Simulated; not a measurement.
Run report: CH₈Si₂, geometry relaxation (part 2 of 2)

CH₈Si₂; RHF/def2-SVP. The input holds or restrains some coordinates. It belongs to a series of runs on one base structure; here: pulled along the bonds that form and break, towards end B.

Geometry of the input (Å):
```
Si 0.0000  0.0000  0.0000
C  1.1598  0.0000  1.7145
H  0.1602  -0.3092  2.0850
H  1.9274  -0.7111  2.0850
H  1.3918  1.0203  2.0850
H  1.6388  0.0000  0.2650
Si -1.0456  1.8115  -0.7393
H  -2.4302  1.4780  -1.0607
H  -1.0215  2.8436  0.2931
H  -0.3743  2.3069  -1.9374
H  -0.6877  -1.1914  -0.4862
```

## Trajectory as extended XYZ, continued
```
11
Properties=species:S:1:pos:R:3:forces:R:3 step=4 energy=-16869.57500
Si   -0.4542   -0.0104   -0.3675    2.3508  -1.1533   0.8836
C     1.3679    0.0102    1.7574   -2.9755   0.2252  -3.0158
H     0.2340   -0.2957    2.0519    2.6796   0.4429  -1.6342
H     1.9750   -0.7460    2.1170    1.5537  -1.0916   1.8145
H     1.4110    1.0285    2.0938    0.8902   0.2675   0.6277
H     1.8166    0.0014    0.6188   -2.2576   0.1435   2.1301
Si   -1.0719    1.8893   -0.7589   -0.9187   3.0079  -0.6318
H    -2.4446    1.4798   -1.0706   -0.5346   0.1883  -0.5002
H    -1.0219    2.8639    0.3040   -0.0267   0.7520   0.4809
H    -0.3755    2.3321   -1.9526    0.0074   1.0559  -0.4830
H    -0.7177   -1.3044   -0.4893   -0.7686  -3.8384   0.3282
11
Properties=species:S:1:pos:R:3:forces:R:3 step=5 energy=-16870.83890
Si   -0.5524   -0.0876   -0.5166    1.5056  -0.4377  -0.6643
C     1.4076    0.0116    1.7655   -1.2617  -0.4284  -0.3009
H     0.3372   -0.2810    1.9725    1.0289   0.0488  -0.9491
H     2.0139   -0.7709    2.2001    0.4121   0.3860   0.9442
H     1.4480    1.0337    2.1277    0.8042  -0.1036   0.5392
H     1.7893    0.0120    0.7329   -0.8989   0.0716  -0.2243
Si   -1.1016    1.9761   -0.7811   -0.5107   0.2340   0.0378
H    -2.4706    1.5057   -1.1028   -0.3252   0.5250  -0.4289
H    -1.0268    2.9085    0.3294   -0.0988   0.5589   0.2915
H    -0.3787    2.4040   -1.9738   -0.0022   0.8443  -0.1428
H    -0.7472   -1.4636   -0.4499   -0.6532  -1.6989   0.8977
11
Properties=species:S:1:pos:R:3:forces:R:3 step=6 energy=-16871.87288
Si   -0.4788   -0.1671   -0.6786    2.1763  -1.5959  -1.8294
C     1.4088    0.0040    1.7744    0.3510   0.0702  -0.3107
H     0.3708   -0.2903    1.9073   -0.1523  -0.1731  -0.3207
H     2.0323   -0.7396    2.2661    0.0598   0.2654   0.4454
H     1.4966    1.0173    2.1667    0.3370  -0.1850   0.2553
H     1.7826    0.0129    0.7393   -0.5502   0.0191   0.0086
Si   -1.1179    1.9602   -0.7705   -0.9596   0.5543   0.4323
H    -2.5085    1.5799   -1.1556   -0.1563   0.5175  -0.2445
H    -1.0482    2.9350    0.3338   -0.1571   0.1015   0.1338
H    -0.4026    2.4933   -1.9522   -0.0211   0.1278   0.1972
H    -0.8163   -1.5571   -0.3268   -0.9275   0.2982   1.2327
11
Properties=species:S:1:pos:R:3:forces:R:3 step=7 energy=-16872.66599
Si   -0.3591   -0.2125   -0.8258    1.5095  -2.5667  -1.0246
C     1.4048   -0.0027    1.7739    1.3412   0.4367  -0.5607
H     0.3794   -0.3011    1.8539   -0.6643  -0.2570  -0.0459
H     2.0351   -0.7138    2.3072   -0.1037   0.0481   0.1683
H     1.5224    1.0029    2.1880   -0.0013  -0.1994   0.0328
H     1.7975    0.0115    0.7314   -0.5138  -0.0128   0.5282
Si   -1.1381    1.9309   -0.7505   -0.9388   0.8896   0.1090
H    -2.5429    1.6281   -1.1885    0.0442   0.4220  -0.0071
H    -1.0706    2.9408    0.3439   -0.1519  -0.2858   0.0638
H    -0.4149    2.5236   -1.9227   -0.1377  -0.1233   0.3235
H    -0.8949   -1.5591   -0.2069   -0.3834   1.6487   0.4127
11
Properties=species:S:1:pos:R:3:forces:R:3 step=8 energy=-16873.16051
Si   -0.2212   -0.2513   -0.9011    0.2732  -2.3802   0.1646
C     1.4234   -0.0103    1.7616    1.1370   0.4190  -0.3142
H     0.3887   -0.3145    1.7774   -0.3568  -0.1551  -0.0219
H     2.0255   -0.7063    2.3445   -0.1470  -0.0815   0.0773
H     1.5263    0.9898    2.1913   -0.1098  -0.1216  -0.0422
H     1.8715    0.0041    0.7458   -0.4412  -0.0126   0.4712
Si   -1.1674    1.8807   -0.7581   -0.7038   0.9428  -0.3672
H    -2.5846    1.6845   -1.2353    0.2255   0.1893   0.1810
H    -1.1066    2.8712    0.3616   -0.0739  -0.4541   0.0691
H    -0.4366    2.5467   -1.8955   -0.1800  -0.1425   0.2848
H    -1.0002   -1.4459   -0.0881    0.3767   1.7966  -0.5027
11
Properties=species:S:1:pos:R:3:forces:R:3 step=9 energy=-16873.48149
Si   -0.1663   -0.2886   -0.8831    0.0883  -1.4353   0.0461
C     1.4520   -0.0195    1.7634    0.7634   0.2634  -0.2142
H     0.3942   -0.2603    1.7466   -0.1611  -0.0740  -0.0232
H     1.9843   -0.7673    2.3493   -0.1032  -0.0496   0.0593
H     1.5931    0.9634    2.2166   -0.0610  -0.0713  -0.0155
H     1.9170   -0.0108    0.7602   -0.3387   0.0065   0.3962
Si   -1.1674    1.8577   -0.8217   -0.5299   0.7048  -0.2018
H    -2.5805    1.6497   -1.2744    0.0971   0.0835   0.0681
H    -1.1691    2.7535    0.3723    0.0288  -0.3149   0.0436
H    -0.4875    2.6388   -1.9126   -0.0871  -0.2199   0.2422
H    -1.0510   -1.2679   -0.0126    0.3034   1.1068  -0.4009
11
Properties=species:S:1:pos:R:3:forces:R:3 step=10 energy=-16873.64968
Si   -0.1049   -0.3199   -0.9083   -0.3658  -0.6435   0.1591
C     1.4616   -0.0070    1.7462    0.5076   0.1446  -0.0787
H     0.3910   -0.1920    1.6937   -0.0804  -0.0240  -0.0233
H     1.9191   -0.7788    2.3640   -0.0448  -0.0135   0.0130
H     1.6323    0.9717    2.1954   -0.0257  -0.0336  -0.0040
H     1.9522   -0.0337    0.7603   -0.2298   0.0170   0.3215
Si   -1.1931    1.8185   -0.8279    0.1016   0.2894  -0.3063
H    -2.5974    1.6301   -1.2977    0.0583   0.0479   0.0585
H    -1.1874    2.6183    0.4276   -0.0116  -0.1907   0.0283
H    -0.4656    2.6149   -1.8634   -0.1932   0.0805   0.1227
H    -1.0891   -1.0735    0.0142    0.2838   0.3260  -0.2908
11
Properties=species:S:1:pos:R:3:forces:R:3 step=11 energy=-16873.70839
Si   -0.1475   -0.4216   -0.8659   -0.2234  -0.3825  -0.1489
C     1.4562    0.0290    1.7196    0.2703   0.0852  -0.3344
H     0.3959   -0.2114    1.6251   -0.0060   0.0175   0.1864
H     1.9401   -0.7371    2.3233   -0.0378  -0.0122   0.0019
H     1.5651    1.0055    2.1901   -0.0354  -0.0308  -0.0022
H     1.9390    0.0467    0.7301   -0.0480   0.0397   0.3931
Si   -1.1166    1.7772   -0.8587   -0.0900   0.1994   0.0185
H    -2.5254    1.6115   -1.3133    0.0149   0.0361  -0.0730
H    -1.1544    2.4277    0.4772    0.0500  -0.0257   0.0253
H    -0.4205    2.6978   -1.8018   -0.0558  -0.0612   0.0704
H    -1.2133   -0.9765    0.0783    0.1612   0.1345  -0.1373
11
Properties=species:S:1:pos:R:3:forces:R:3 step=12 energy=-16873.72963
Si   -0.1689   -0.5045   -0.9022   -0.1740  -0.0894  -0.1705
C     1.4180    0.0811    1.6715    0.2445   0.0035  -0.0421
H     0.3536   -0.1535    1.6295    0.0130   0.0063  -0.0135
H     1.9013   -0.6602    2.3079    0.0158   0.0401  -0.0200
H     1.5355    1.0769    2.0976    0.0235  -0.0214  -0.0153
H     1.8966    0.0503    0.6814   -0.1428   0.0355   0.3076
Si   -1.0784    1.7343   -0.8172   -0.0106   0.0041  -0.0099
H    -2.4824    1.6507   -1.3099    0.0286   0.0318  -0.0255
H    -1.1023    2.2913    0.5604    0.0003  -0.0022   0.0094
H    -0.3335    2.6822   -1.6849   -0.0187   0.0114   0.0061
H    -1.2208   -0.9998    0.0699    0.0205  -0.0196  -0.0261
```

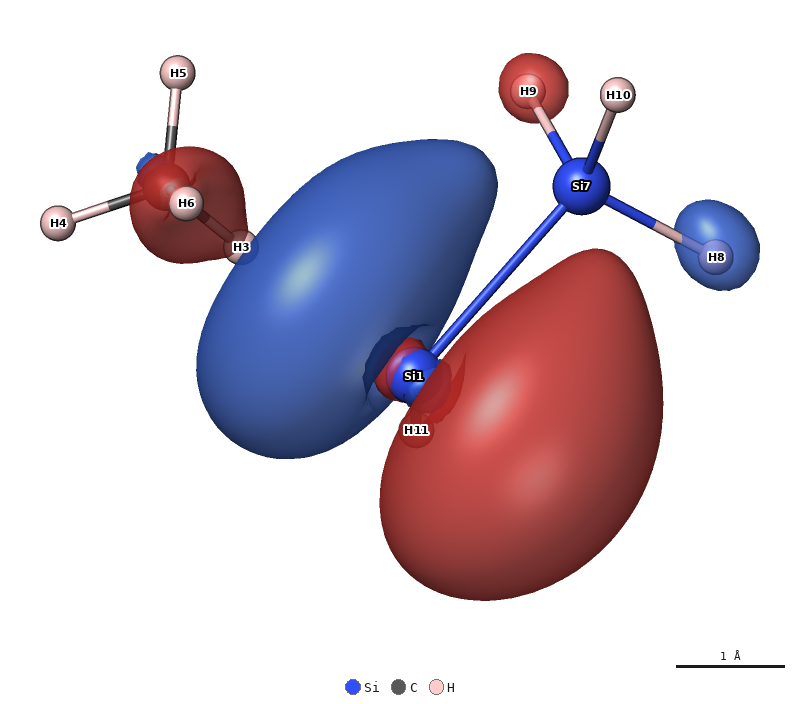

The LUMO at ±0.1 Å⁻³ᐟ² (red and blue are the two phases), seen face on. By Hirshfeld shares it lies mainly on Si1 (70 %) and Si7 (10 %). Its energy is 0.61 eV.

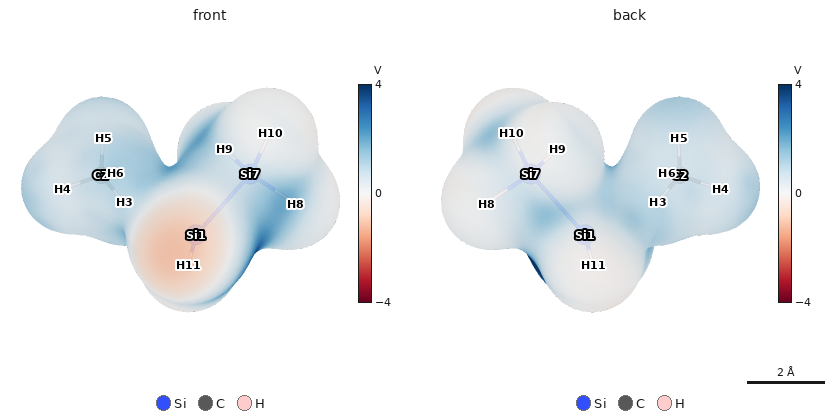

The molecular electrostatic potential painted on the density surface at 0.004 e/bohr³, seen at a tilt and from behind; the colour scale runs from red (negative) to blue (positive).

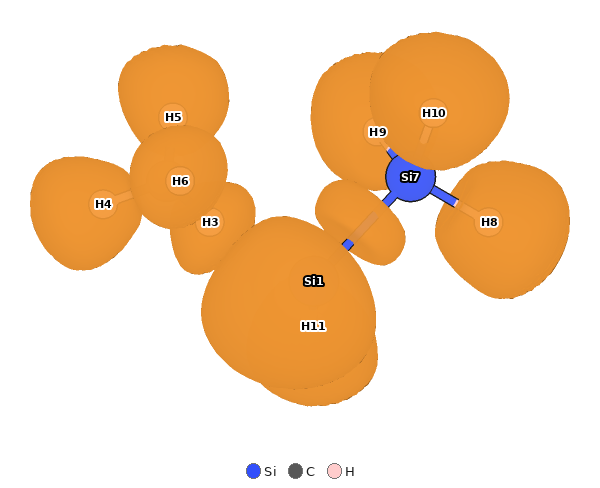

Isosurface of the ELF at 0.85 (orange), seen face on. Only the valence region is drawn (cores and ρ < 0.01 e/Å³ removed). Profiles from the grid: C2···Si1 (3.08 Å): the ELF is only about 0.05 between them.

## Summary

- outcome: converged under the restraints of the input
- total energy: −16873.7296 eV
- mean-field energy: −16873.7296 eV
- largest force (length of the vector) at the end, held atoms and coordinates included: 0.341 eV/Å
- wall time: 19 s
- peak memory: 0.16 GiB

Hardware used: one thread of Arm Neoverse V1. The host was shared, and the program was a development build.
